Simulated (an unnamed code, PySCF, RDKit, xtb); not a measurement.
# C5H9FSi2: which of the isomers drawn lies lowest?

Which of a sample of isomers of C5H9FSi2 is the most stable in the gas at 298.15 K, and what are its properties? The sample is small against all isomers, and the most stable one of this formula need not be in it.

The funnel: GFN2-xTB relaxations, single points with a density functional, relaxations at B3LYP-D3(BJ)/def2-SVP, harmonic vibrations (at GFN2-xTB), and a last energy at a higher level. All values are calculated.

## 1. Possible bonding patterns

Isomers were taken from a list of plausible structures; this is a sample, not all of them. That gives 13 candidates.

| label | SMILES | spin |
| --- | --- | --- |
| c096 | C=C[Si@@H]1[SiH2]C(F)=C1C | singlet |
| c105 | C#C[C@@H](F)[Si@H]1CC[SiH2]1 | singlet |
| c155 | FC[SiH]1C=C[SiH2]C=C1 | singlet |
| c230 | C#C/C=C\[SiH2]C[SiH2]F | singlet |
| c330 | C=C[SiH2]C#C[Si@H](C)F | singlet |
| c345 | C#C[Si@@H]1C[C@H](F)C[SiH2]1 | singlet |
| c352 | CC#C[SiH2]/C=C(\F)[SiH3] | singlet |
| c384 | C=C[C@@H](F)[SiH2]C#C[SiH3] | singlet |
| c477 | FCC#CC1[SiH2]C[SiH2]1 | singlet |
| c703 | C#C[C@@H]1CC[SiH2][Si@H]1F | singlet |
| c740 | C[Si@@H]1C=C[SiH2]C(F)=C1 | singlet |
| c791 | CC#C[C@@H]1[SiH2]C[Si@H]1F | singlet |
| c905 | CC#C[Si@H]1C[Si@@H](F)C1 | singlet |

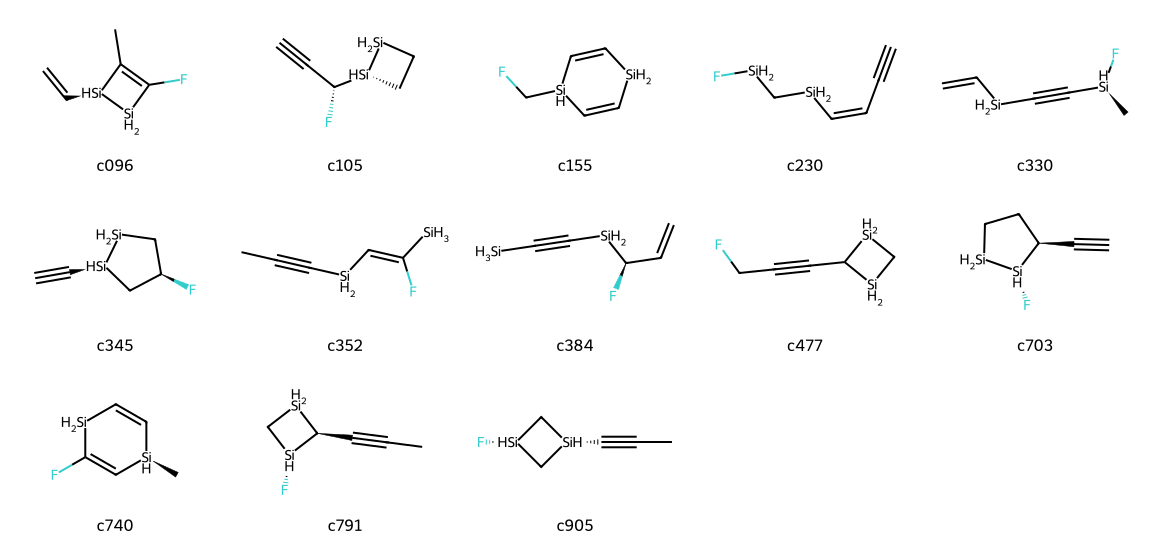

Structural formulas of the candidates.

Candidates are built by distance geometry, with a force field where one applies, in up to four conformers (letters a to d).

## 2. Cheap relaxation of all starts

All 24 starts are relaxed the same way. One of them, c905a (taken from a list of plausible isomers, embedded by distance geometry and MMFF94), in full:

Contents of start.xyz:

```xyz
17
c905a
C     -0.933880    -0.778943    -2.241023
C     -0.453985    -0.093401    -1.055979
C     -0.060599     0.519641    -0.105219
C      0.729840     0.308938     2.972552
C      2.401392     1.698598     1.494358
F      2.770908    -1.151320     1.565948
Si     0.547860     1.374641     1.471322
Si     2.511220     0.109871     2.500883
H     -1.870642    -1.278514    -2.062356
H     -1.009557    -0.117762    -3.137777
H     -0.249078    -1.568541    -2.496817
H     -0.240799     2.618467     1.705591
H      0.171221    -0.619128     2.977088
H      0.534633     0.828212     3.882052
H      3.481745     0.163235     3.629412
H      2.658637     2.612581     2.059791
H      2.878958     1.679497     0.542475
```

Started as:

```bash
xtb start.xyz --gfn 2 --opt
```

Standard output (excerpt; [...] marks lines left out):

```text
* xtb version 6.7.1
[...]
          :  # basis functions                  53          :
[...]
          :  # electrons                        44          :
[...]
          :  Hamiltonian                  GFN2-xTB          :
[...]
          :  net charge                          0          :
          :  unpaired electrons                  0          :
[...]
   *** convergence criteria satisfied after 15 iterations ***
[...]
   *** GEOMETRY OPTIMIZATION CONVERGED AFTER 20 ITERATIONS ***
[...]
   *** convergence criteria satisfied after 3 iterations ***
[...]
         ::                     SUMMARY                     ::
         :::::::::::::::::::::::::::::::::::::::::::::::::::::
         :: total energy             -23.444687862679 Eh    ::
         :: gradient norm              0.000606942011 Eh/a0 ::
         :: HOMO-LUMO gap              4.446547751707 eV    ::
         ::.................................................::
         :: SCC energy               -23.785789373910 Eh    ::
         :: -> isotropic ES            0.047253359028 Eh    ::
         :: -> anisotropic ES          0.001640284402 Eh    ::
         :: -> anisotropic XC          0.011818602423 Eh    ::
         :: -> dispersion             -0.012242061268 Eh    ::
         :: repulsion energy           0.341101511231 Eh    ::
         :: add. restraining           0.000000000000 Eh    ::
         :: total charge              -0.000000000000 e     ::
         :::::::::::::::::::::::::::::::::::::::::::::::::::::
[...]
        22        2.0000           -0.3751777             -10.2091 (HOMO)
        23                         -0.2117701              -5.7626 (LUMO)
[...]
          | TOTAL ENERGY              -23.444687862679 Eh   |
          | GRADIENT NORM               0.000606942011 Eh/α |
          | HOMO-LUMO GAP               4.446547751707 eV   |
           -------------------------------------------------
[...]
```

## 3. What the search left

24 of the 24 relaxations converged. 24 distinct structures remain, the lowest 22 here:

| label | start | SMILES after | spin | energy (kcal/mol) |
| --- | --- | --- | --- | --- |
| c703a | drawn | C#C[C@@H]1CC[SiH2][Si@H]1F | singlet | 0.0 |
| c791a | drawn | CC#C[C@@H]1[SiH2]C[Si@H]1F | singlet | 5.4 |
| c905a | drawn | CC#C[Si@H]1C[Si@@H](F)C1 | singlet | 9.8 |
| c230d | drawn | C#C/C=C\[SiH2]C[SiH2]F | singlet | 14.5 |
| c230b | drawn | C#C/C=C\[SiH2]C[SiH2]F | singlet | 14.8 |
| c230c | drawn | C#C/C=C\[SiH2]C[SiH2]F | singlet | 14.9 |
| c230a | drawn | C#C/C=C\[SiH2]C[SiH2]F | singlet | 15.4 |
| c330a | drawn | C=C[SiH2]C#C[Si@H](C)F | singlet | 19.2 |
| c740a | drawn | C[Si@@H]1C=C[SiH2]C(F)=C1 | singlet | 36.9 |
| c345a | drawn | C#C[Si@@H]1C[C@H](F)C[SiH2]1 | singlet | 42.9 |
| c155a | drawn | FC[SiH]1C=C[SiH2]C=C1 | singlet | 45.8 |
| c155b | drawn | FC[SiH]1C=C[SiH2]C=C1 | singlet | 46.2 |
| c352a | drawn | CC#C[SiH2]/C=C(\F)[SiH3] | singlet | 48.0 |
| c352b | drawn | CC#C[SiH2]/C=C(\F)[SiH3] | singlet | 48.3 |
| c477a | drawn | FCC#CC1[SiH2]C[SiH2]1 | singlet | 48.4 |
| c384d | drawn | C=C[C@@H](F)[SiH2]C#C[SiH3] | singlet | 52.7 |
| c384a | drawn | C=C[C@@H](F)[SiH2]C#C[SiH3] | singlet | 52.8 |
| c384c | drawn | C=C[C@@H](F)[SiH2]C#C[SiH3] | singlet | 53.3 |
| c384b | drawn | C=C[C@@H](F)[SiH2]C#C[SiH3] | singlet | 53.4 |
| c096b | drawn | C=C[Si@@H]1[SiH2]C(F)=C1C | singlet | 54.4 |
| c096a | drawn | C=C[Si@@H]1[SiH2]C(F)=C1C | singlet | 54.5 |
| c105b | drawn | C#C[C@@H](F)[Si@H]1CC[SiH2]1 | singlet | 65.1 |

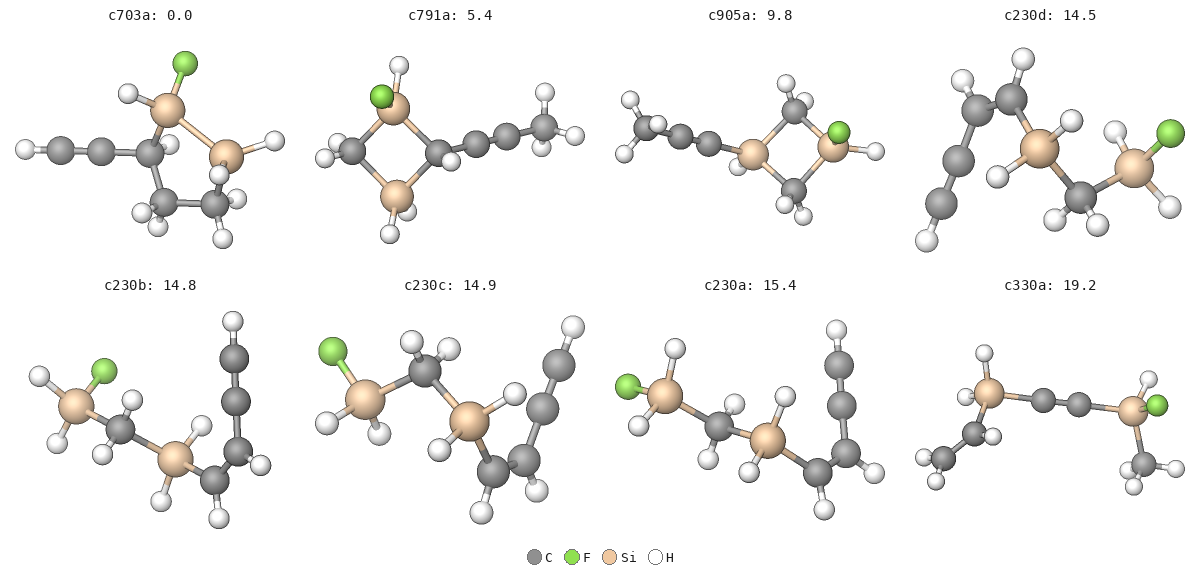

The 8 lowest minima that did not fall apart, with their GFN2-xTB energies in kcal/mol.

## 4. Second filter: single points

A choice of the minima (the low ones first, few conformers of a pattern, up to a cap) and the lowest that fell apart get a single point at r2SCAN-D4/def2-SVP on the tight-binding geometry, and one at HF/STO-3G for comparison. The lowest singlets are also tried as triplets at the same geometry (label ending in t). Within 30 kcal/mol but not screened, among others: c230c, c230a. The first, c703a:

Contents of input.yaml:

```yaml
crystal:
  periodic: [false, false, false]
  atoms:
    - symbol: C
      position_ang: [-1.567763, -1.613239, -0.501001]
    - symbol: C
      position_ang: [-0.870209, -0.711157, -0.134930]
    - symbol: C
      position_ang: [-0.010170, 0.350813, 0.324927]
    - symbol: C
      position_ang: [1.430913, 0.138068, -0.170736]
    - symbol: C
      position_ang: [2.383083, 1.202949, 0.381997]
    - symbol: F
      position_ang: [-1.086162, 1.639793, 2.646239]
    - symbol: Si
      position_ang: [2.201145, 1.297463, 2.289105]
    - symbol: Si
      position_ang: [0.028658, 0.526808, 2.247378]
    - symbol: H
      position_ang: [-2.187621, -2.391748, -0.832098]
    - symbol: H
      position_ang: [-0.389167, 1.292026, -0.094506]
    - symbol: H
      position_ang: [1.768552, -0.854096, 0.143318]
    - symbol: H
      position_ang: [1.446767, 0.152396, -1.264820]
    - symbol: H
      position_ang: [3.401885, 0.975375, 0.068166]
    - symbol: H
      position_ang: [2.131366, 2.168282, -0.063208]
    - symbol: H
      position_ang: [2.480165, 2.658285, 2.760380]
    - symbol: H
      position_ang: [3.163537, 0.395579, 2.934552]
    - symbol: H
      position_ang: [-0.481581, -0.659992, 2.920346]
basis:
  gaussian:
    orbitals: def2-SVP
hamiltonian:
  xc: r2scan
  dispersion: d4
scf:
  lower_state_search: "off"
magnetization:
  spin_polarized: false
```

Started as:

```bash
dft run input.yaml --threads 4 --pin off --max-ram 7830MiB --events-out events.jsonl --progress --plain --runs-dir runs
```

Standard output (excerpt; [...] marks lines left out):

```text
Warning: RAYON_NUM_THREADS=4 ignored (pool sized by the plan → 4); use --threads N
Functional definition: r2SCAN
  name "r2SCAN"
[...]
1852 factors; their error is unknown
[...]
mean field -23786.56144688 eV, -874.1400100624 hartree, gradient 1.0e-5 eV, S^2 0.000000; 0 other end points of the search recorded, 0 dependent functions left out
reference -23786.56145968 eV, -874.1400105327 hartree; 38, 38 occupied and 127, 127 virtual orbitals, 1852 factors
Total energy: -23786.69258491 eV, -874.1448292962 hartree
Checks for a lower state left out: stability, starts, cluster_reference, orbital_swaps, neighbouring_geometries, increment
```

Wall time 2.5 s (4 threads of Arm Neoverse V1, shared host); peak memory 0.24 GiB.

Relative energies in kcal/mol, each column from its lowest structure that stays in one piece:

| label | SMILES | spin | GFN2-xTB | HF/STO-3G | r2SCAN-D4/def2-SVP |
| --- | --- | --- | --- | --- | --- |
| c905a | CC#C[Si@H]1C[Si@@H](F)C1 | singlet | 9.8 | 0.0 | 0.0 |
| c791a | CC#C[C@@H]1[SiH2]C[Si@H]1F | singlet | 5.4 | 13.4 | 14.1 |
| c330a | C=C[SiH2]C#C[Si@H](C)F | singlet | 19.2 | 24.4 | 16.7 |
| c703a | C#C[C@@H]1CC[SiH2][Si@H]1F | singlet | 0.0 | 12.7 | 23.5 |
| c230d | C#C/C=C\[SiH2]C[SiH2]F | singlet | 14.5 | 50.4 | 32.6 |
| c230b | C#C/C=C\[SiH2]C[SiH2]F | singlet | 14.8 | 50.2 | 33.2 |
| c330at | C=C[SiH2]C#C[Si@H](C)F | triplet | – | – | 111.9 |
| c905at | CC#C[Si@H]1C[Si@@H](F)C1 | triplet | – | – | 113.0 |
| c791at | CC#C[C@@H]1[SiH2]C[Si@H]1F | triplet | – | – | 134.9 |

Measured from c905a, GFN2-xTB misplaces c703a by 33 kcal/mol against r2SCAN-D4/def2-SVP, so minima dropped on its energies alone could hide the lowest isomer.

## 5. Relaxing the best candidates

3 candidates are relaxed at B3LYP-D3(BJ)/def2-SVP (chosen among the lowest in one piece). The first, c905a:

Contents of input.yaml:

```yaml
crystal:
  periodic: [false, false, false]
  atoms:
    - {symbol: C, position_ang: [-1.027212, -0.690775, -2.281641]}
    - {symbol: C, position_ang: [-0.542602, -0.023881, -1.094656]}
    - {symbol: C, position_ang: [-0.140645, 0.537094, -0.106242]}
    - {symbol: C, position_ang: [0.731213, 0.165444, 2.894942]}
    - {symbol: C, position_ang: [2.420620, 1.581552, 1.387789]}
    - {symbol: F, position_ang: [3.260626, -1.083912, 2.186075]}
    - {symbol: Si, position_ang: [0.505421, 1.367699, 1.405539]}
    - {symbol: Si, position_ang: [2.630510, 0.288949, 2.773356]}
    - {symbol: H, position_ang: [-2.013193, -1.115440, -2.094079]}
    - {symbol: H, position_ang: [-1.098110, 0.019811, -3.104910]}
    - {symbol: H, position_ang: [-0.343893, -1.491681, -2.562421]}
    - {symbol: H, position_ang: [-0.264480, 2.585693, 1.686059]}
    - {symbol: H, position_ang: [0.329732, -0.833106, 2.745092]}
    - {symbol: H, position_ang: [0.313590, 0.534889, 3.827796]}
    - {symbol: H, position_ang: [3.446371, 0.559087, 3.944168]}
    - {symbol: H, position_ang: [2.756882, 2.581662, 1.646588]}
    - {symbol: H, position_ang: [2.903045, 1.322986, 0.448844]}
basis:
  gaussian: {orbitals: def2-SVP}
hamiltonian: {xc: {name: B3LYP}, dispersion: d3bj}
scf: {lower_state_search: "off"}
relax: {f_tol: 0.006}
```

Started as:

```bash
dft run input.yaml --threads 4 --pin off --max-ram 7830MiB --events-out events.jsonl --progress --plain --runs-dir runs
```

Standard output (excerpt; [...] marks lines left out):

```text
Warning: RAYON_NUM_THREADS=4 ignored (pool sized by the plan → 4); use --threads N
[...]
Functional definition: B3LYP
  name "B3LYP"
[...]
1790 factors; integrals over basis functions are off by at most 4.5e-4 eV
[...]
mean field -23794.53347514 eV, -874.4329766973 hartree, gradient 7.7e-6 eV, S^2 0.000000; 0 other end points of the search recorded, 0 dependent functions left out
[...]
Atom 13 at     0.152054     0.086097     3.711005 Å, force    -0.000595    -0.000130    -0.000132 eV/Å
Atom 14 at     2.938573     1.365973     4.137918 Å, force     0.000699     0.000917     0.001390 eV/Å
Atom 15 at     2.953325     2.419400     1.226384 Å, force    -0.000285    -0.000122    -0.000345 eV/Å
Atom 16 at     2.949409     0.787333     0.499205 Å, force     0.000146    -0.000138     0.000357 eV/Å
Dipole moment:    -0.348372     0.025904    -0.370353 e Å
Checks for a lower state left out: stability, starts, cluster_reference, orbital_swaps, neighbouring_geometries, increment
```

Wall time 74 s (4 threads of Arm Neoverse V1, shared host); peak memory 0.47 GiB.

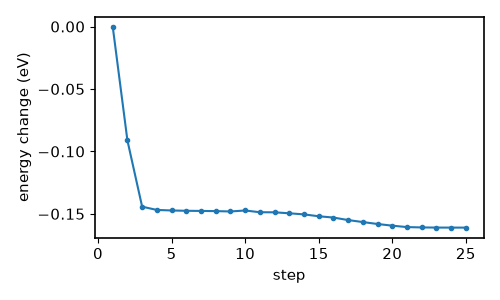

Energy along the run, all evaluated steps.

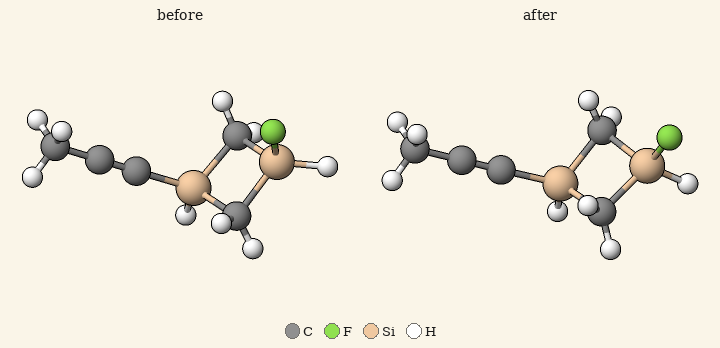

Before and after, at one scale.

After the run. Some bond lengths: C1–C2 1.456 Å, C2–C3 1.220 Å, C3–Si7 1.824 Å, C4–Si7 1.914 Å, C5–Si7 1.914 Å, C4–Si8 1.889 Å, C5–Si8 1.889 Å, F6–Si8 1.635 Å, C1–H9 1.102 Å, C1–H10 1.102 Å, C1–H11 1.102 Å, Si7–H12 1.489 Å, C4–H13 1.104 Å, C4–H14 1.099 Å, Si8–H15 1.488 Å, C5–H16 1.099 Å. Some angles: C1–C2–C3 179.9°, C2–C3–Si7 178.4°, C3–Si7–C4 115.2°, C3–Si7–C5 115.1°, C4–Si7–C5 90.2°, Si7–C4–Si8 87.8°, Si7–C5–Si8 87.8°, C4–Si8–C5 91.7°, C4–Si8–F6 113.9°, C5–Si8–F6 113.9°.

## 6. The relaxed candidates

| label | spin | r2SCAN-D4/def2-SVP (kcal/mol) | B3LYP-D3(BJ)/def2-SVP, relaxed (kcal/mol) | time |
| --- | --- | --- | --- | --- |
| c905a | singlet | 0.0 | 0.0 | 74 s |
| c791a | singlet | 14.1 | 12.1 | 76 s |
| c330a | singlet | 16.7 | 13.2 | 34 s |

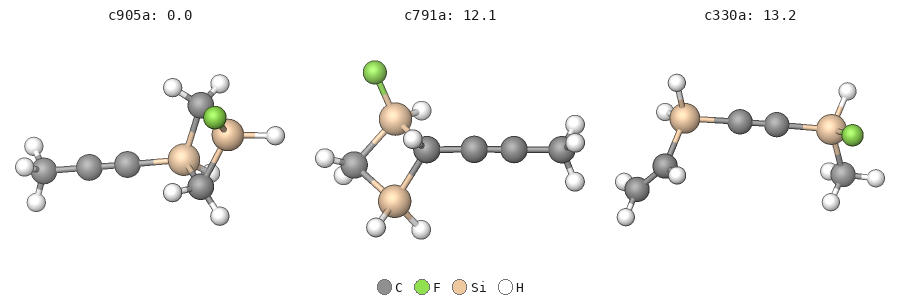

The relaxed structures, with energies at B3LYP-D3(BJ)/def2-SVP in kcal/mol.

(Continued in part 2 of 3.)
